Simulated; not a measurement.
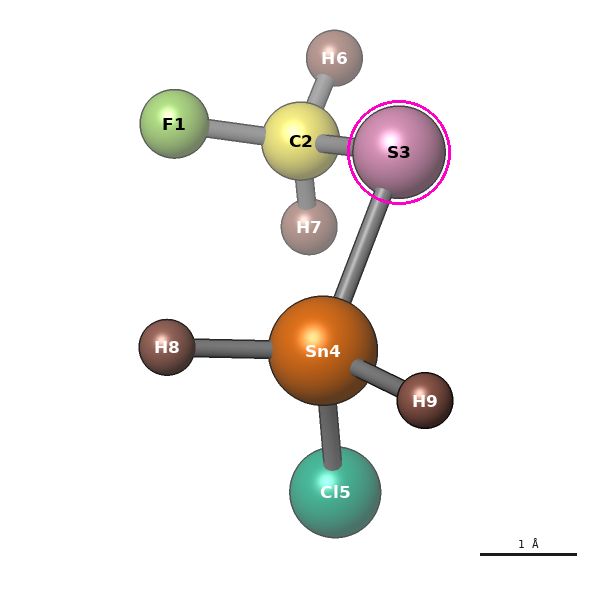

Orthographic view. Atoms fade into the background with distance from the viewer. Computed geometry: PBE0-D4/def2-TZVP optimisation. No frequency run is at hand to confirm it as a minimum.

Question: Name the neighbours of the circled atom.

Answer: The circled atom is S3; it is bonded to C2, Sn4.

Question: Which atom is nearest the viewer?

Answer: H9, 2.4 Å in front of the mean position.

Question: Which two atoms are farthest apart in space?

Answer: H6 and H9, 5.53 Å.

Question: Of Sn4 and Cl5, which is nearer the viewer?

Answer: Sn4; the bond to Cl5 points away from the viewer, so it looks shorter than its 2.34 Å.

Cost: the PBE0-D4/def2-TZVP relaxation behind this (9 atoms in its input) needed 91 s on 4 threads of Arm Neoverse N1. The host was shared, so the time is rough. The program was a development build.
